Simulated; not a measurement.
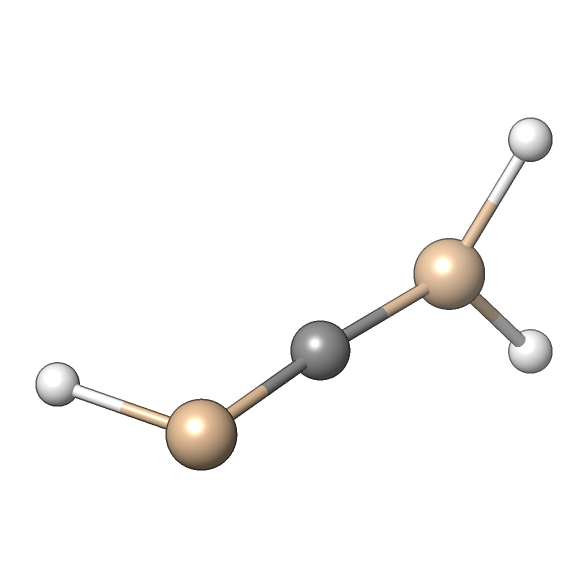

Figure made from data computed with an electronic-structure code.

The picture shows a molecular structure as a ball-and-stick model. Colours: carbon grey, silicon light orange, hydrogen white.

The species has charge −1 and is a spin singlet.

> Which formula does it have?

CH₃Si₂⁻, 6 atoms: 1 carbon, 3 hydrogen and 2 silicon.

> Count the bonded pairs by element.

3 Si–H, 2 C–Si. Sticks follow a distance rule.

Cost: the run behind this (6 atoms in its input) took 4.8 s on 2 threads of Intel Xeon 6975P-C. The host was shared, so the time is rough. The program was a development build.
